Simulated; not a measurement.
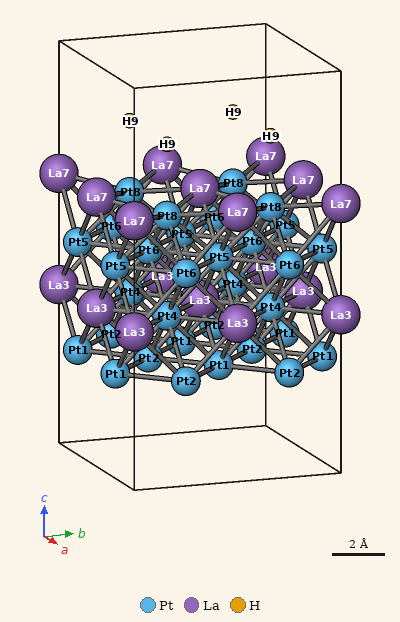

**Figure 1.** The structure as given in the input (ball-and-stick view of the 2 × 2 repeat of the cell, with the vacuum cut short, seen slightly off an axis; atoms are numbered from 1 in the order of the input).

**Single-point calculation of La2Pt6H**

- system: La2Pt6H (slab, 9 atoms in the cell)
- method: DFT, r2SCAN, plane waves, PAW, Ueff = 4 eV on Pt d, no spin polarisation

Figures and captions count atoms from 1; the log counts them from 0 in places.

Output
```
Warning: basis.ecutwfc = 420 eV is below the records' recommended 500 eV, and the density's cutoff is lower with it unless basis.ecutrho_ratio is high enough to keep the records' density cutoff: compare with a run at a higher cutoff
Pt: projections on atomic orbitals take those of the free atom [Kr 4d10 4f14] 5s2 5p6 5d9 6s1, of charge +0.00 (hamiltonian.pseudopotentials.projection_atoms); the dataset's partial waves leave at most 9.1e-5 of an orbital's norm unspanned inside its sphere
La: projections on atomic orbitals take those of the free atom [Kr 4d10] 4f0 5s2 5p6 5d1 6s2, of charge +0.00 (hamiltonian.pseudopotentials.projection_atoms); the dataset's partial waves leave at most 1.9e-5 of an orbital's norm unspanned inside its sphere
H: projections on atomic orbitals take those of the free atom 1s1, of charge +0.00 (hamiltonian.pseudopotentials.projection_atoms); the dataset's partial waves leave at most 1.2e-11 of an orbital's norm unspanned inside its sphere
Engine: dft, aarch64-unknown-linux-gnu
Pseudopotentials: kind: paw
Pseudopotential: Pt, paw, valence charge 18, recommended cutoff 500 eV (meta_gga), Pt.paw
Pseudopotential: La, paw, valence charge 11, recommended cutoff 500 eV (meta_gga), La.paw
Pseudopotential: H, paw, valence charge 1, recommended cutoff 500 eV (meta_gga), H.paw
Functional definition: r2SCAN
  parameter k0 = 0.174
  parameter k1 = 0.065
  parameter a1 = 4.9479
  exchange = r2scan_x(k0 = k0, k1 = k1, a1 = a1)
  correlation = r2scan_c
Crystal: 9 atoms, lattice volume = 454.945 Å³
Basis set: ecut = 420 eV, 8789 PW (Γ), exchange–correlation on 120×120×720 points (64 copies of the dense FFT grid, shifted against one another)
Bands: 79, of which v1, the nominal top of the filled ones, is band 66 counted from 1 (65 counted from 0)
Symmetry: 8 space group operations
Space group: P4mm (ITA 99), of the structure as read, at distance tolerance 7.7e-5 Å
k-points: 10 of 49
Non-local potential: Pt, projectors of the file, l = 0: 3, l = 1: 2, l = 2: 2, l = 3: 1
Non-local potential: La, projectors of the file, l = 0: 3, l = 1: 2, l = 2: 2, l = 3: 3
Non-local potential: H, projectors of the file, l = 0: 2, l = 1: 1
PAW form: soft (Blöchl's): semilocal exchange-correlation on the pseudo side does not see the compensation charge
PAW frozen core: Pt, regenerated for the run's functional (the file was generated under x = pbe(κ = 0.804, μ = 0.2195149727645171), c = pbe(β = 0.06672455060314922))
PAW frozen core: La, regenerated for the run's functional (the file was generated under x = pbe(κ = 0.804, μ = 0.2195149727645171), c = pbe(β = 0.06672455060314922))
PAW one-centre angular grid: Pt, 590 points (default); XC on 160 Gauss nodes
PAW one-centre angular grid: La, 974 points (default); XC on 160 Gauss nodes
PAW one-centre angular grid: H, 302 points (default); XC on 160 Gauss nodes
Initial wavefunctions: pseudopotential atomic-orbital guess
Functional: x = r2scan, c = r2scan; τ floored in thin density (d = 2e-4 eV/Å³)
SCF iter   1: F=—  HF=-87760.039089 eV  |F-HF|=—  |Δ(HF+E_count)|=         —  Δρ=2.01e-2  dr2=1.29e1  dr2_τ=8.31e-2  ethr=3.10e-3  p=0.000 e·Å  D=1.04e-6 V/Å  ΔV_dip=-0.00 eV  dr2_dipole=2.34e0  V_vac-E_F(+/−)=7.43/7.43 eV  ⟨swp⟩=8.1  Hψ=3253  notcnv=0  defer=2
efield: sawtooth ramp at fractional position 0.9908 (placed from the atoms, in the widest stretch of the axis that holds none; the zero of the levels goes with the place), width 0.0400; the density the first Hamiltonian is built on has a dipole p = 0.000 e·Å; the dipole correction subtracts the counter field D = 1.04e-6 V/Å, which shifts the + side's vacuum level by -0.00 eV against the − side's; the planar-averaged density in the ramp window peaks in size at 3.4e-6 e/Å³
preconditioner: auto → LDOS  [insulator: Δε(μ)=0.123 eV  Ē_g=8.117 eV  σ=0.100 eV  W_gap=0.57  n_scr=88 (ndim 8)  ℏωp=15.5 eV  f_vac=0.565  D(μ)=2.46/eV (n_scr^D=6)  ε∞_Penn≈4.6  β→1.0]
SCF iter   2: F=—  HF=-87759.394616 eV  |F-HF|=—  |Δ(HF+E_count)|=   6.44e-1  Δρ=1.29e-2  dr2=3.31e0  dr2_τ=9.14e-2  ethr=3.10e-3  p=-0.016 e·Å  D=-6.46e-3 V/Å  ΔV_dip=0.16 eV  dr2_dipole=1.11e-3  V_vac-E_F(+/−)=5.11/4.95 eV  ⟨swp⟩=5.0  Hψ=1685  notcnv=0  defer=44
SCF iter   3: F=—  HF=-87758.999953 eV  |F-HF|=—  |Δ(HF+E_count)|=   3.95e-1  Δρ=5.30e-3  dr2=4.39e-1  dr2_τ=1.61e-2  ethr=2.53e-3  p=0.093 e·Å  D=3.71e-2 V/Å  ΔV_dip=-0.94 eV  dr2_dipole=1.02e-1  V_vac-E_F(+/−)=5.55/6.49 eV  ⟨swp⟩=3.9  Hψ=1269  notcnv=0  defer=44
SCF iter   4: F=—  HF=-87758.963212 eV  |F-HF|=—  |Δ(HF+E_count)|=   3.67e-2  Δρ=2.64e-3  dr2=7.15e-2  dr2_τ=1.30e-3  ethr=3.35e-4  p=0.069 e·Å  D=2.74e-2 V/Å  ΔV_dip=-0.69 eV  dr2_dipole=2.69e-2  V_vac-E_F(+/−)=5.50/6.20 eV  ⟨swp⟩=2.6  Hψ=1173  notcnv=0  defer=45
SCF iter   5: F=—  HF=-87758.965085 eV  |F-HF|=—  |Δ(HF+E_count)|=   1.87e-3  Δρ=9.66e-4  dr2=5.91e-3  dr2_τ=4.81e-4  ethr=5.45e-5  p=0.059 e·Å  D=2.34e-2 V/Å  ΔV_dip=-0.59 eV  dr2_dipole=4.02e-4  V_vac-E_F(+/−)=5.53/6.12 eV  ⟨swp⟩=2.0  Hψ=1157  notcnv=0  defer=45
SCF iter   6: F=—  HF=-87758.965265 eV  |F-HF|=—  |Δ(HF+E_count)|=   1.80e-4  Δρ=4.47e-4  dr2=9.34e-4  dr2_τ=8.88e-5  ethr=4.51e-6  p=0.060 e·Å  D=2.39e-2 V/Å  ΔV_dip=-0.61 eV  dr2_dipole=1.89e-4  V_vac-E_F(+/−)=5.51/6.12 eV  ⟨swp⟩=2.1  Hψ=1366  notcnv=0  defer=45
SCF iter   7: F=—  HF=-87758.965368 eV  |F-HF|=—  |Δ(HF+E_count)|=   1.03e-4  Δρ=2.89e-4  dr2=3.01e-4  dr2_τ=3.27e-5  ethr=7.13e-7  p=0.063 e·Å  D=2.51e-2 V/Å  ΔV_dip=-0.64 eV  dr2_dipole=1.30e-5  V_vac-E_F(+/−)=5.48/6.12 eV  ⟨swp⟩=2.1  Hψ=1320  notcnv=0  defer=45
SCF iter   8: F=—  HF=-87758.965423 eV  |F-HF|=—  |Δ(HF+E_count)|=   5.54e-5  Δρ=1.57e-4  dr2=8.61e-5  dr2_τ=9.33e-6  ethr=2.29e-7  p=0.065 e·Å  D=2.60e-2 V/Å  ΔV_dip=-0.66 eV  dr2_dipole=4.37e-6  V_vac-E_F(+/−)=5.46/6.12 eV  ⟨swp⟩=2.3  Hψ=1135  notcnv=0  defer=45
SCF iter   9: F=—  HF=-87758.965273 eV  |F-HF|=—  |Δ(HF+E_count)|=   1.50e-4  Δρ=6.66e-5  dr2=1.44e-5  dr2_τ=2.64e-6  ethr=6.57e-8  p=0.066 e·Å  D=2.63e-2 V/Å  ΔV_dip=-0.67 eV  dr2_dipole=1.44e-7  V_vac-E_F(+/−)=5.45/6.12 eV  ⟨swp⟩=2.2  Hψ=1307  notcnv=0  defer=45
SCF iter  10: F=—  HF=-87758.965299 eV  |F-HF|=—  |Δ(HF+E_count)|=   2.66e-5  Δρ=2.64e-5  dr2=2.28e-6  dr2_τ=4.34e-7  ethr=1.10e-8  p=0.067 e·Å  D=2.65e-2 V/Å  ΔV_dip=-0.67 eV  dr2_dipole=9.80e-8  V_vac-E_F(+/−)=5.45/6.12 eV  ⟨swp⟩=3.2  Hψ=1275  notcnv=0  defer=45
SCF iter  11: F=—  HF=-87758.965312 eV  |F-HF|=—  |Δ(HF+E_count)|=   1.28e-5  Δρ=9.60e-6  dr2=2.12e-7  dr2_τ=6.73e-8  ethr=1.74e-9  p=0.067 e·Å  D=2.65e-2 V/Å  ΔV_dip=-0.67 eV  dr2_dipole=5.75e-10  V_vac-E_F(+/−)=5.45/6.12 eV  ⟨swp⟩=3.0  Hψ=1252  notcnv=0  defer=45
SCF iter  12: F=-87758.965317 eV  HF=-87758.965315 eV  |F-HF|=1.16e-6  |Δ(HF+E_count)|=   3.06e-6  Δρ=3.70e-6  dr2=2.55e-8  dr2_τ=7.11e-9  ethr=7.63e-11  p=0.067 e·Å  D=2.65e-2 V/Å  ΔV_dip=-0.67 eV  dr2_dipole=1.01e-9  V_vac-E_F(+/−)=5.45/6.12 eV  ⟨swp⟩=17.3  Hψ=4900  notcnv=0
SCF 1 converged in 12 iterations: F = -87758.965317 eV  dr2 = 2.55e-8
  greatest PAW one-centre occupation: 1.000 electrons in one spin orbital (limit 2), on the Pt atom at site 7 (counted from 0), in its partial waves of l = 0
```

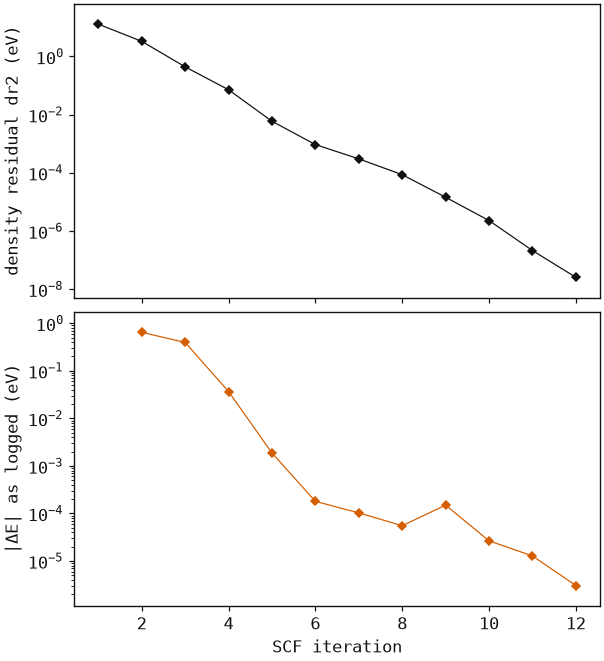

**Figure 2.** Convergence of the self-consistent field: density residual dr2 and size of the energy change against the SCF iteration. The residual falls at every step.

```
SCF converged after 12 iterations
Free energy (F): -87758.965317 eV
Harris-Foulkes:  -87758.965315 eV  (|F-HF|=1.16e-6)
Internal energy: -87758.945789 eV  (E = F + TS)
E sigma→0 (E₀):  -87758.955553 eV
Entropy (-TS):   -0.019528 eV (-2.170 meV/atom)
Fermi energy:    2.396793 eV
Dipole field:    D = 0.026497 V/Å  (p = 0.066618 e·Å, saw-weighted, corrected)
Work function:   Φ+ = 5.4489 eV   Φ− = 6.1207 eV
Levels:          The Fermi level and band energies are counted from a zero that moves with the ramp; work functions are not
--- Per-component energies (eV) ---
  E_band       = -3273.976882
  E_kinetic    = 4245.936082
  E_local      = -176268.395064  (includes V_loc(G=0)·N_el)
  E_nonlocal   = 1417.267809
  E_hartree    = 85778.085115
  E_xc         = -1770.932097
  E_vxc        = -2355.972530  (∫ρ·V_xc dr)
  E_hubbard    = 8.104464  (on-site DFT+U / exact-exchange correction)
  E_vhub       = -94.970529  (the Hubbard potential's part of the band-sum identity)
  E_paw        = -67764.973187  (= ΣΔE_a)
  E_vpaw       = -1926.875720  (= ΣTr[D̂ρ^β])
  E_aug_tail   = 0.000308  (compensation charges beyond the density's cutoff)
  E_vtau       = 148.173311  (kinetic-family band-sum trace: ∫τ·v_τ [+ j·A + Jᵃ·Aᵃ] dr)
  E_efield     = 0.000883  (sawtooth field / dipole correction)
  E_vefield    = 4.718918  (∫n·V_field dr)
  E_ewald      = 66597.211840
  E_core_change = -1.251942  (= ΣΔE_core)
  E_smearing   = -0.019528  (= −TS)
  E_closure    = -0.000000  (closes the sum)
  Σ components = -87758.965317   (vs F -87758.965317, Δ=0.00e0)
--- Forces (eV/Å), atoms counted from 1 ---
  atom   1  Pt     0.00000000     0.00000000     0.39079613
  atom   2  Pt     0.00000000     0.00000000     0.39079613
  atom   3  La     0.00000000     0.00000000    -0.97506634
  atom   4  Pt    -0.00000000     0.00000000    -0.11140727
  atom   5  Pt    -0.00000000     0.00000000     0.09468666
  atom   6  Pt     0.00000000     0.00000000     0.09468666
  atom   7  La    -0.00000000     0.00000000     0.76414123
  atom   8  Pt     0.00000000     0.00000000     1.02363916
  atom   9  H      0.00000000     0.00000000    -1.67223821
  max |Σ_I F_I| component: 3.42e-5 eV/Å
--- Band table (eV; the first three rows and the last of 10) ---
  k-point 0: bands = ["-96.2853", "-96.1751", "-96.1680", "-95.8581", "-95.1738", "-95.1655", "-50.0795", "-50.0795", "-49.9934", "-49.9174", "-49.9174", "-49.9116", "-49.8569", "-49.8069", "-49.8069", "-49.6087", "-49.6087", "-49.5367", "-48.9814", "-48.9814", "-48.8662", "-48.8662", "-48.8080", "-48.7893", "-31.5864", "-30.1102", "-14.9629", "-14.7370", "-14.7370", "-13.6707", "-13.4908", "-13.4908", "-4.2251", "-3.3655", "-3.2806", "-3.2512", "-2.9479", "-2.9479", "-2.9087", "-2.4367", "-2.3782", "-2.0685", "-1.9857", "-1.6925", "-1.6506", "-1.6506", "-1.3749", "-0.7660", "-0.7660", "-0.7472", "-0.3321", "-0.1004", "-0.1004", "0.2989", "0.5206", "0.6256", "0.6256", "0.7517", "0.7711", "1.3312", "1.5497", "1.5497", "1.6268", "1.8361", "2.0343", "3.0250", "3.6350", "4.5140", "4.5408", "4.5408", "4.6911", "4.6911", "4.7564", "4.7623", "5.2045", "5.2045", "5.4094", "5.7541", "5.9201"]
  k-point 1: bands = ["-96.2855", "-96.1748", "-96.1684", "-95.8584", "-95.1733", "-95.1658", "-50.0806", "-50.0787", "-49.9930", "-49.9192", "-49.9145", "-49.9056", "-49.8628", "-49.8113", "-49.8058", "-49.6088", "-49.6086", "-49.5368", "-48.9771", "-48.9771", "-48.8713", "-48.8712", "-48.8072", "-48.7903", "-31.5822", "-30.1058", "-14.9589", "-14.8051", "-14.7524", "-13.6696", "-13.5749", "-13.5134", "-4.0156", "-3.2163", "-3.1165", "-3.1062", "-2.8879", "-2.8828", "-2.7346", "-2.2581", "-2.1949", "-1.8685", "-1.8440", "-1.7126", "-1.6839", "-1.4904", "-1.2739", "-0.7991", "-0.7521", "-0.6264", "-0.2791", "-0.1986", "-0.1024", "0.1717", "0.2811", "0.5542", "0.5765", "0.6843", "0.8093", "1.1932", "1.2964", "1.3776", "1.5103", "1.5929", "2.2358", "2.5993", "3.7469", "4.1274", "4.5414", "4.5879", "4.6810", "4.7122", "4.7446", "4.7686", "4.9666", "5.2942", "5.2964", "5.3188", "5.7390"]
  k-point 2: bands = ["-96.2859", "-96.1741", "-96.1694", "-95.8591", "-95.1720", "-95.1667", "-50.0834", "-50.0769", "-49.9908", "-49.9175", "-49.9067", "-49.8967", "-49.8775", "-49.8226", "-49.8040", "-49.6090", "-49.6083", "-49.5368", "-48.9655", "-48.9654", "-48.8846", "-48.8845", "-48.8047", "-48.7930", "-31.5726", "-30.0957", "-14.9737", "-14.9302", "-14.7862", "-13.7570", "-13.6664", "-13.5626", "-3.4809", "-2.8518", "-2.7462", "-2.7309", "-2.7098", "-2.5697", "-2.2959", "-1.8933", "-1.7680", "-1.7312", "-1.6641", "-1.5030", "-1.3998", "-1.1971", "-1.1392", "-0.7469", "-0.6582", "-0.4559", "-0.3534", "-0.2605", "-0.1333", "-0.0383", "0.1176", "0.3165", "0.3186", "0.4855", "0.5898", "0.7182", "0.8616", "1.0529", "1.1738", "1.3580", "1.8420", "2.3754", "2.9381", "3.9504", "4.0123", "4.5966", "4.6297", "4.6970", "4.7524", "4.7919", "4.8009", "4.8929", "5.1182", "5.3287", "5.4865"]
  k-point 9: bands = ["-96.2862", "-96.1745", "-96.1743", "-95.8595", "-95.1715", "-95.1712", "-50.0851", "-50.0843", "-50.0120", "-49.9585", "-49.8950", "-49.8943", "-49.8340", "-49.8201", "-49.7923", "-49.6090", "-49.6090", "-49.5376", "-49.0091", "-48.9580", "-48.8881", "-48.8429", "-48.7989", "-48.7979", "-31.5763", "-30.1068", "-14.9758", "-14.9569", "-14.9085", "-13.7553", "-13.7310", "-13.6198", "-3.3851", "-3.2962", "-3.2870", "-2.4747", "-2.0292", "-1.9925", "-1.8776", "-1.6436", "-1.6244", "-1.6028", "-1.4932", "-1.3691", "-0.9068", "-0.8992", "-0.7470", "-0.7281", "-0.7032", "-0.6596", "-0.5340", "-0.4502", "-0.3210", "-0.2719", "0.0557", "0.2699", "0.3130", "0.4119", "0.7423", "0.9923", "1.2012", "1.2989", "1.5169", "1.6014", "2.6206", "2.7152", "3.7377", "4.0365", "4.3763", "4.6061", "4.6239", "4.6748", "4.6785", "4.7536", "4.7758", "4.8067", "5.1180", "5.2471", "5.3846"]
Occupation matrices written to [file]
```

This output came from the following input.

Input file
```yaml
crystal:
  lattice:
    - [4.2360015662, 0.0, 0.0]
    - [0.0, 4.2360015662, 0.0]
    - [0.0, 0.0, 25.3540023493]
  atoms:
    - { symbol: Pt, position: [0.5, 0.0, 0.335252789] }
    - { symbol: Pt, position: [0.0, 0.5, 0.335252789] }
    - { symbol: La, position: [0.0, 0.0, 0.4187899266] }
    - { symbol: Pt, position: [0.5, 0.5, 0.4187899266] }
    - { symbol: Pt, position: [0.5, 0.0, 0.5035719766] }
    - { symbol: Pt, position: [0.0, 0.5, 0.5035719766] }
    - { symbol: La, position: [0.0, 0.0, 0.5922923954] }
    - { symbol: Pt, position: [0.5, 0.5, 0.5751424274] }
    - { symbol: H, position: [0.5, 0.5, 0.6864034122] }
basis:
  ecutwfc: 420
kpoints:
  mp_grid: { grid: [7, 7, 1] }
hamiltonian:
  xc: r2scan
  hubbard: { sites: [{ species: Pt, l: d, u_eff: 4.0 }], double_counting: fll }
scf:
  occupations: { method: gaussian, width: 0.1 }
output:
  forces: true
  eigenvalues: true
efield:
  axis: 3
  dipole_correction: true
  ramp_width: 0.04
```

Run as:
```bash
dft run input.yaml --threads 4 --pin off --max-ram 10240MiB --backend cpu --events-out ev --progress --plain --runs-dir out
```

Results in brief

```json
{"quantity": "outcome", "value": "converged"}
{"quantity": "electrons treated", "value": "131"}
{"quantity": "free energy", "value": "−87758.9653 eV"}
{"quantity": "Fermi energy", "value": "2.397 eV"}
{"quantity": "gap on the k-point mesh", "value": "none (metallic)"}
{"quantity": "largest force (length of the vector)", "value": "1.672 eV/Å"}
{"quantity": "hardware", "value": "4 threads of Arm Neoverse V1, 24 GiB of memory available, shared host"}
{"quantity": "wall time", "value": "23 s (CPU time 89 s)"}
{"quantity": "peak memory", "value": "1.7 GiB"}
```

Notes

Settings chosen away from the usual ones: hamiltonian.xc set to r2scan (from pbe); hamiltonian.hubbard set to {"sites": [{"species": "Pt", "l": "d", "u_eff": 4.0}], "double_counting": "fll"}. These settings are looser than, or depart from, a standard set-up, so the numbers are not reference values for this system. The program warns: the cutoff is below the recommended one. Spin–orbit coupling is left out, which matters for Pt.
